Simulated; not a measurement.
# Run report: KMgH₃, geometry relaxation (part 1 of 2)

KMgH₃ (Cmmm, 5 atoms in the cell), computed with DFT PBE, scalar-relativistic, plane waves, PAW, no spin polarisation.

The structure was made by swapping elements on the sites of another compound; it need not be a known phase. It belongs to a series of runs on one base structure; here: CaTiO3 type (Cmmm, No. 65).

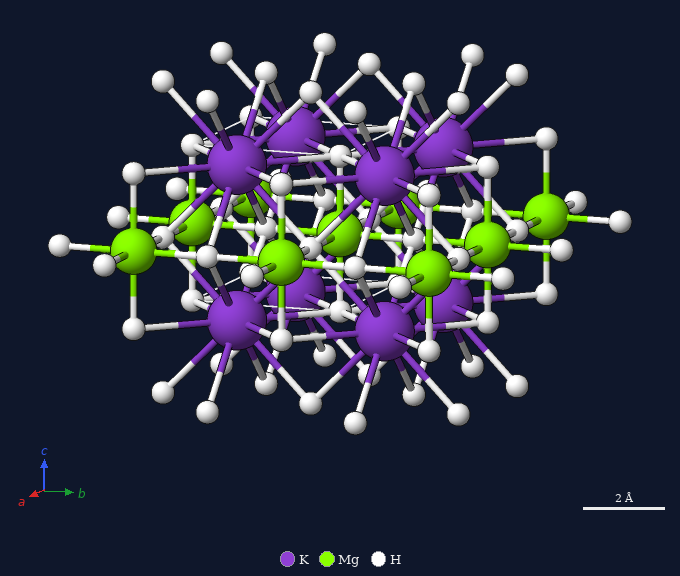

**Figure 1.** The input geometry (ball-and-stick view of the cell of the calculation, repeated 2 × 2 × 1, seen slightly off an axis; bonded neighbours outside the cell are drawn too). An atom can appear more than once, as a periodic image.

Summary:

```csv
quantity,value
outcome,converged
space group (tolerance 0.01 Å),Cmmm (65) → Pm-3m (221)
electrons treated,22
free energy,−3510.5037 eV
Fermi energy,4.273 eV
gap on the k-point mesh,2.45 eV
pressure,0.00 GPa
final volume,65.14 Å³
largest force (length of the vector) at the end,under 0.001 eV/Å
final cell,"a = 4.024 Å, b = 4.024 Å, c = 4.024 Å, α = 90.00°, β = 90.00°, γ = 90.00°"
hardware,"1 thread of Arm Neoverse N1, 24 GiB of memory available, shared host"
wall time,31 s
peak memory,0.34 GiB
```

Input file:
```yaml
crystal:
  lattice:
    - [2.7492155542, -2.7824011059, 0.0]
    - [2.7492155542, 2.7824011059, 0.0]
    - [0.0, 0.0, 3.916932157]
  atoms:
    - { symbol: K, position: [0.5, 0.5, 0.0] }
    - { symbol: Mg, position: [0.0, 0.0, 0.5] }
    - { symbol: H, position: [0.0, 0.0, 0.0] }
    - { symbol: H, position: [0.0, 0.5, 0.5] }
    - { symbol: H, position: [0.5, 0.0, 0.5] }
basis:
  ecutwfc: 420
kpoints:
  mp_grid: { grid: [6, 6, 6] }
hamiltonian:
  xc: pbe
scf:
  occupations: { method: gaussian, width: 0.02 }
output:
  forces: true
  stress: true
  eigenvalues: true
relax:
  adjacent_minimum: "off"
  f_tol: 0.01
  max_steps: 80
  cell: { stress_tol: 0.05 }
```

Command:
```bash
dft run input.yaml --threads 1 --pin off --max-ram 2560MiB --backend cpu --events-out ev --progress --plain --runs-dir out
```

Output:
```
Engine: dft, aarch64-unknown-linux-gnu
Pseudopotentials: kind: paw
Pseudopotential: K, paw, valence charge 9, recommended cutoff 420 eV (normal), K.paw
Pseudopotential: Mg, paw, valence charge 10, recommended cutoff 420 eV (normal), Mg.paw
Pseudopotential: H, paw, valence charge 1, recommended cutoff 420 eV (normal), H.paw
Functional definition: PBE
  parameter kappa = 0.804
  parameter beta = 0.06672455060314922
  exchange = pbe_x(kappa = kappa, mu = beta*pi^2/3)
  correlation = pbe_c(beta = beta)
Crystal: 5 atoms, lattice volume = 59.925 Å³
Basis set: ecut = 420 eV, 1201 PW (Γ), exchange–correlation on 54×54×54 points (8 copies of the dense FFT grid, shifted against one another)
Bands: 16, of which v1, the nominal top of the filled ones, is band 11 counted from 1 (10 counted from 0)
Symmetry: 8 space group operations
Space group: Cmmm (ITA 65), of the structure as read, at distance tolerance 3.9e-5 Å
k-points: 52 of 216
Non-local potential: K, projectors of the file, l = 0: 3, l = 1: 2, l = 2: 2
Non-local potential: Mg, projectors of the file, l = 0: 3, l = 1: 2, l = 2: 1
Non-local potential: H, projectors of the file, l = 0: 2, l = 1: 1
PAW form: soft (Blöchl's): semilocal exchange-correlation on the pseudo side does not see the compensation charge
PAW one-centre angular grid: K, 110 points (default); XC on 64 Gauss nodes
PAW one-centre angular grid: Mg, 110 points (default); XC on 64 Gauss nodes
PAW one-centre angular grid: H, 110 points (default); XC on 64 Gauss nodes
Initial density: superposition of atomic densities (neutral atoms: chi_scale 0, normalization atom), corrected by the library's trained network
Initial wavefunctions: pseudopotential atomic-orbital guess
Functional: x = pbe(κ = 0.804, μ = 0.2195149727645171), c = pbe(β = 0.06672455060314922)
SCF iter   1: F=—  HF=-3510.451671 eV  |F-HF|=—  |Δ(HF+E_count)|=         —  Δρ=4.25e-4  dr2=4.96e-5  ethr=1.77e-3  ⟨swp⟩=6.1  Hψ=4618  notcnv=0
preconditioner: auto → Resta (q_TF=auto, 2.309 Å⁻¹)  ε∞=2.4  [insulator: Δε(μ)=2.738 eV  Ē_g=13.951 eV  σ=0.020 eV  W_gap=1.00  n_scr=18 (ndim 8)  ℏωp=16.6 eV  f_vac=0.000  D(μ)=0.00/eV (n_scr^D=0)  ε∞_Penn≈2.4]
SCF iter   2: F=—  HF=-3510.451006 eV  |F-HF|=—  |Δ(HF+E_count)|=   6.65e-4  Δρ=2.38e-4  dr2=2.78e-5  ethr=2.25e-7  ⟨swp⟩=3.0  Hψ=2247  notcnv=0  defer=24
SCF iter   3: F=—  HF=-3510.451041 eV  |F-HF|=—  |Δ(HF+E_count)|=   3.55e-5  Δρ=1.07e-4  dr2=5.67e-6  ethr=1.26e-7  ⟨swp⟩=2.1  Hψ=963  notcnv=0  defer=24
SCF iter   4: F=—  HF=-3510.451054 eV  |F-HF|=—  |Δ(HF+E_count)|=   1.30e-5  Δρ=3.06e-5  dr2=3.30e-7  ethr=2.58e-8  ⟨swp⟩=2.1  Hψ=1104  notcnv=0  defer=24
iter 5 did not close the SCF: its close was put off for the readings that it lacked (scf_convergence_deferred on its scf_iter line)
SCF iter   5: F=-3510.451054 eV  HF=-3510.451054 eV  |F-HF|=1.82e-8  |Δ(HF+E_count)|=   1.23e-8  Δρ=8.57e-6  dr2=2.92e-8  ethr=1.50e-9  ⟨swp⟩=3.0  Hψ=1410  notcnv=0  defer=24
SCF iter   6: F=-3510.451054 eV  HF=-3510.451054 eV  |F-HF|=9.84e-10  |Δ(HF+E_count)|=   9.09e-9  Δρ=1.77e-6  dr2=1.30e-9  ethr=1.33e-10  ⟨swp⟩=4.9  Hψ=3416  notcnv=0
SCF 1 converged in 6 iterations: F = -3510.451054 eV  dr2 = 1.30e-9
  greatest PAW one-centre occupation: 1.000 electrons in one spin orbital (limit 2), on the Mg atom at site 1 (counted from 0), in its partial waves of l = 0
relax step   1: F+E_penalty+E_count = -3510.45105442 eV  Δ(F+E_penalty+E_count) = +0.000e0 eV  max|allowed force component| = 5.049e-30 eV/Å  Δτ_max = 0.0000 Å  P = +3.376 GPa  Ω = 59.925 Å³  (6 SCF iters, dr2 threshold 1.00e-7 eV, accepted)
Crystal: 5 atoms, lattice volume = 65.266 Å³
Basis set: ecut = 420 eV, 1309 PW (Γ), exchange–correlation on 54×54×54 points (8 copies of the dense FFT grid, shifted against one another)
Initial density: handed on by an earlier stage of this run
Initial wavefunctions: those handed on with the density
iter 1 solved again at ethr=1.27e-4 eV; its pass at ethr=3.10e-3 eV (dr2=2.79e-2 eV) is discarded
SCF iter   1: F=—  HF=-3510.509459 eV  |F-HF|=—  |Δ(HF+E_count)|=         —  Δρ=6.45e-3  dr2=2.80e-2  ethr=1.27e-4  ⟨swp⟩=1.6  Hψ=5453  notcnv=0
preconditioner: auto → Resta (q_TF=auto, 2.276 Å⁻¹)  ε∞=2.3  [insulator: Δε(μ)=2.360 eV  Ē_g=13.738 eV  σ=0.020 eV  W_gap=1.00  n_scr=18 (ndim 8)  ℏωp=15.9 eV  f_vac=0.000  D(μ)=0.00/eV (n_scr^D=0)  ε∞_Penn≈2.3]
SCF iter   2: F=—  HF=-3510.501428 eV  |F-HF|=—  |Δ(HF+E_count)|=   8.03e-3  Δρ=2.76e-3  dr2=5.93e-3  ethr=1.27e-4  ⟨swp⟩=2.1  Hψ=1160  notcnv=0
SCF iter   3: F=—  HF=-3510.499631 eV  |F-HF|=—  |Δ(HF+E_count)|=   1.80e-3  Δρ=3.69e-4  dr2=6.47e-5  ethr=2.70e-5  ⟨swp⟩=2.0  Hψ=1273  notcnv=0
SCF iter   4: F=—  HF=-3510.499705 eV  |F-HF|=—  |Δ(HF+E_count)|=   7.39e-5  Δρ=7.80e-5  dr2=3.36e-6  ethr=2.94e-7  ⟨swp⟩=2.6  Hψ=1270  notcnv=0
SCF iter   5: F=-3510.499708 eV  HF=-3510.499708 eV  |F-HF|=6.02e-8  |Δ(HF+E_count)|=   2.71e-6  Δρ=1.19e-5  dr2=6.39e-8  ethr=2.27e-9  ⟨swp⟩=6.7  Hψ=4018  notcnv=0
SCF 2 converged in 5 iterations: F = -3510.499708 eV  dr2 = 6.39e-8
relax step   2: F+E_penalty+E_count = -3510.49970767 eV  Δ(F+E_penalty+E_count) = -4.865e-2 eV  max|allowed force component| = 2.372e-30 eV/Å  Δτ_max = 0.0000 Å  P = -0.107 GPa  Ω = 65.266 Å³  energy of the carried Pulay correction = -3.146e-3 eV  (5 SCF iters, dr2 threshold 5.00e-7 eV, accepted)
Crystal: 5 atoms, lattice volume = 65.104 Å³
iter 1 solved again at ethr=1.97e-7 eV; its pass at ethr=3.10e-3 eV (dr2=4.33e-5 eV) is discarded
SCF iter   1: F=—  HF=-3510.499989 eV  |F-HF|=—  |Δ(HF+E_count)|=         —  Δρ=2.12e-4  dr2=2.92e-5  ethr=1.97e-7  ⟨swp⟩=2.5  Hψ=5329  notcnv=0
preconditioner: auto → Resta (q_TF=auto, 2.277 Å⁻¹)  ε∞=2.4  [insulator: Δε(μ)=2.458 eV  Ē_g=13.708 eV  σ=0.020 eV  W_gap=1.00  n_scr=18 (ndim 8)  ℏωp=15.9 eV  f_vac=0.000  D(μ)=0.00/eV (n_scr^D=0)  ε∞_Penn≈2.4]
SCF iter   2: F=—  HF=-3510.500015 eV  |F-HF|=—  |Δ(HF+E_count)|=   2.58e-5  Δρ=1.05e-4  dr2=7.73e-6  ethr=1.33e-7  ⟨swp⟩=2.0  Hψ=992  notcnv=0
SCF iter   3: F=-3510.500015 eV  HF=-3510.500015 eV  |F-HF|=9.30e-8  |Δ(HF+E_count)|=   1.46e-7  Δρ=1.63e-5  dr2=1.67e-7  ethr=8.03e-10  ⟨swp⟩=4.2  Hψ=3596  notcnv=0
SCF 3 converged in 3 iterations: F = -3510.500015 eV  dr2 = 1.67e-7
relax step   3: F+E_penalty+E_count = -3510.50001523 eV  Δ(F+E_penalty+E_count) = -3.076e-4 eV  max|allowed force component| = 2.376e-30 eV/Å  Δτ_max = 0.0000 Å  P = -0.020 GPa  Ω = 65.104 Å³  energy of the carried Pulay correction = -3.054e-3 eV  (3 SCF iters, dr2 threshold 1.77e-7 eV, accepted)
Initial wavefunctions: pseudopotential atomic-orbital guess (no wavefunctions were taken with the density)
iter 1 solved again at ethr=1.37e-7 eV; its pass at ethr=3.10e-3 eV (dr2=3.01e-5 eV) is discarded
SCF iter   1: F=—  HF=-3510.502616 eV  |F-HF|=—  |Δ(HF+E_count)|=         —  Δρ=3.49e-4  dr2=4.69e-6  ethr=1.37e-7  ⟨swp⟩=3.0  Hψ=7093  notcnv=0
preconditioner: auto → Resta (q_TF=auto, 2.277 Å⁻¹)  ε∞=2.4  [insulator: Δε(μ)=2.457 eV  Ē_g=13.709 eV  σ=0.020 eV  W_gap=1.00  n_scr=18 (ndim 8)  ℏωp=15.9 eV  f_vac=0.000  D(μ)=0.00/eV (n_scr^D=0)  ε∞_Penn≈2.4]
SCF iter   2: F=—  HF=-3510.503440 eV  |F-HF|=—  |Δ(HF+E_count)|=   8.24e-4  Δρ=1.77e-4  dr2=1.07e-6  ethr=2.13e-8  ⟨swp⟩=2.0  Hψ=1404  notcnv=0
SCF iter   3: F=—  HF=-3510.503692 eV  |F-HF|=—  |Δ(HF+E_count)|=   2.52e-4  Δρ=1.18e-5  dr2=1.14e-8  ethr=4.87e-9  ⟨swp⟩=2.0  Hψ=1043  notcnv=0
SCF iter   4: F=—  HF=-3510.503692 eV  |F-HF|=—  |Δ(HF+E_count)|=   7.03e-7  Δρ=1.20e-6  dr2=6.01e-10  ethr=5.19e-11  ⟨swp⟩=2.7  Hψ=1330  notcnv=0
SCF iter   5: F=-3510.503692 eV  HF=-3510.503692 eV  |F-HF|=3.09e-10  |Δ(HF+E_count)|=   6.26e-9  Δρ=3.11e-7  dr2=4.47e-11  ethr=1.00e-12  ⟨swp⟩=4.9  Hψ=2871  notcnv=0
SCF 4 converged in 5 iterations: F = -3510.503692 eV  dr2 = 4.47e-11
relax step   4: F+E_penalty+E_count = -3510.50369244 eV  Δ(F+E_penalty+E_count) = -3.677e-3 eV  max|allowed force component| = 9.865e-32 eV/Å  Δτ_max = 0.0000 Å  P = +0.020 GPa  Ω = 65.104 Å³  stress off target by 5.45e-2 GPa  SCF on the basis re-selected at this cell (its energy is not comparable with the rows above)  (5 SCF iters)
basis re-selected at this cell: Δ(F+E_penalty+E_count) = -3.677e-3 eV, ΔP = +0.040 GPa vs the last step (what re-selecting the basis moved, of the pressure what is left beyond the Pulay correction that the steps carried, after the strain that the cell walked since its last selection, with what the two solves' SCF thresholds leave and, on support functions, any second-order correction that the steps lacked; it is no measure of the basis error at this ecutwfc). This SCF's stress stands 5.45e-2 GPa from its target on what of the cell is left free (relax.cell.stress_tol is 5.00e-2 GPa) and its largest allowed force component is 9.86e-32 eV/Å (relax.f_tol is 1.00e-2 eV/Å): not within both, so this SCF does not close the relaxation
Crystal: 5 atoms, lattice volume = 65.139 Å³
iter 1 solved again at ethr=7.22e-9 eV; its pass at ethr=3.10e-3 eV (dr2=1.59e-6 eV) is discarded
SCF iter   1: F=—  HF=-3510.503649 eV  |F-HF|=—  |Δ(HF+E_count)|=         —  Δρ=4.46e-5  dr2=1.22e-6  ethr=7.22e-9  ⟨swp⟩=2.1  Hψ=5108  notcnv=0
preconditioner: auto → Resta (q_TF=auto, 2.277 Å⁻¹)  ε∞=2.4  [insulator: Δε(μ)=2.454 eV  Ē_g=13.707 eV  σ=0.020 eV  W_gap=1.00  n_scr=18 (ndim 8)  ℏωp=15.9 eV  f_vac=0.000  D(μ)=0.00/eV (n_scr^D=0)  ε∞_Penn≈2.4]
SCF iter   2: F=—  HF=-3510.503681 eV  |F-HF|=—  |Δ(HF+E_count)|=   3.17e-5  Δρ=2.06e-5  dr2=3.01e-7  ethr=5.56e-9  ⟨swp⟩=2.0  Hψ=1404  notcnv=0
SCF iter   3: F=—  HF=-3510.503681 eV  |F-HF|=—  |Δ(HF+E_count)|=   9.68e-9  Δρ=4.26e-6  dr2=9.11e-9  ethr=1.37e-9  ⟨swp⟩=2.0  Hψ=988  notcnv=0
SCF iter   4: F=-3510.503681 eV  HF=-3510.503681 eV  |F-HF|=1.22e-9  |Δ(HF+E_count)|=   4.03e-9  Δρ=1.47e-6  dr2=1.00e-9  ethr=3.38e-11  ⟨swp⟩=4.0  Hψ=2533  notcnv=0
SCF 5 converged in 4 iterations: F = -3510.503681 eV  dr2 = 1.00e-9
relax step   5: F+E_penalty+E_count = -3510.50368076 eV  Δ(F+E_penalty+E_count) = +1.168e-5 eV  max|allowed force component| = 2.021e-29 eV/Å  Δτ_max = 0.0000 Å  P = +0.001 GPa  Ω = 65.139 Å³  energy of the carried Pulay correction = -1.926e-5 eV  (4 SCF iters, dr2 threshold 7.43e-9 eV, accepted)
iter 1 solved again at ethr=8.83e-8 eV; its pass at ethr=3.10e-3 eV (dr2=1.94e-5 eV) is discarded
SCF iter   1: F=—  HF=-3510.503664 eV  |F-HF|=—  |Δ(HF+E_count)|=         —  Δρ=8.64e-6  dr2=1.55e-8  ethr=8.83e-8  ⟨swp⟩=3.0  Hψ=7092  notcnv=0
SCF iter   2: F=—  HF=-3510.503696 eV  |F-HF|=—  |Δ(HF+E_count)|=   3.17e-5  Δρ=3.39e-6  dr2=2.70e-9  ethr=7.04e-11  ⟨swp⟩=3.0  Hψ=1973  notcnv=0
SCF iter   3: F=—  HF=-3510.503696 eV  |F-HF|=—  |Δ(HF+E_count)|=   3.63e-9  Δρ=2.28e-6  dr2=1.32e-9  ethr=1.23e-11  ⟨swp⟩=2.0  Hψ=1404  notcnv=0
SCF iter   4: F=—  HF=-3510.503696 eV  |F-HF|=—  |Δ(HF+E_count)|=   3.28e-9  Δρ=5.02e-7  dr2=9.63e-11  ethr=5.98e-12  ⟨swp⟩=2.0  Hψ=1311  notcnv=0
SCF iter   5: F=-3510.503696 eV  HF=-3510.503696 eV  |F-HF|=5.91e-12  |Δ(HF+E_count)|=  1.57e-10  Δρ=7.89e-8  dr2=9.30e-13  ethr=1.00e-12  ⟨swp⟩=4.2  Hψ=2764  notcnv=0
SCF 6 converged in 5 iterations: F = -3510.503696 eV  dr2 = 9.30e-13
relax step   6: F+E_penalty+E_count = -3510.50369621 eV  Δ(F+E_penalty+E_count) = -1.545e-5 eV  max|allowed force component| = 2.008e-29 eV/Å  Δτ_max = 0.0000 Å  P = +0.001 GPa  Ω = 65.139 Å³  stress off target by 3.35e-3 GPa  SCF on the basis re-selected at this cell (its energy is not comparable with the rows above)  (5 SCF iters)
```
